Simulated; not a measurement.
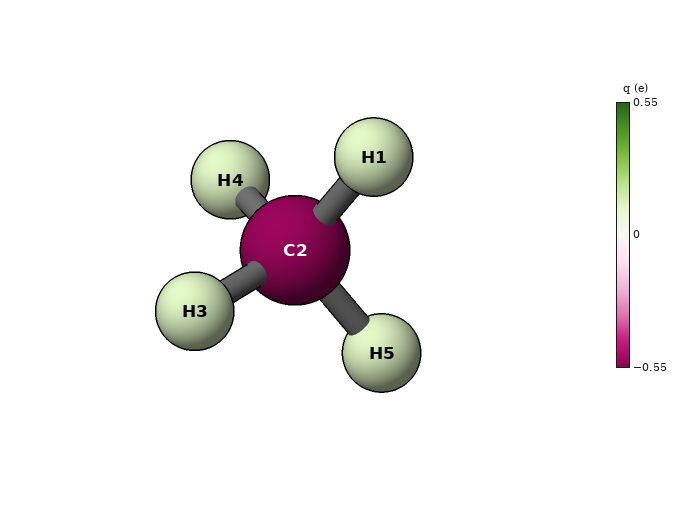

Atoms are coloured by their Mulliken charges. The computed structure is the end point of a PBE0-D4/def2-TZVP optimisation. Method: RKS PBE0-D4/def2-TZVP.

Give the Mulliken charges atom by atom.

```csv
atom,value (e)
H1,0.13
C2,−0.53
H3,0.13
H4,0.13
H5,0.13
```

Mulliken values depend strongly on the basis set and can even reverse the polarity of a bond.

Run time: a run of the PBE0-D4/def2-TZVP relaxation behind this (5 atoms in its input) took 0.45 s (wall time) on 8 threads of Arm Neoverse V2. The host was shared, so the time is rough. The program was a development build.
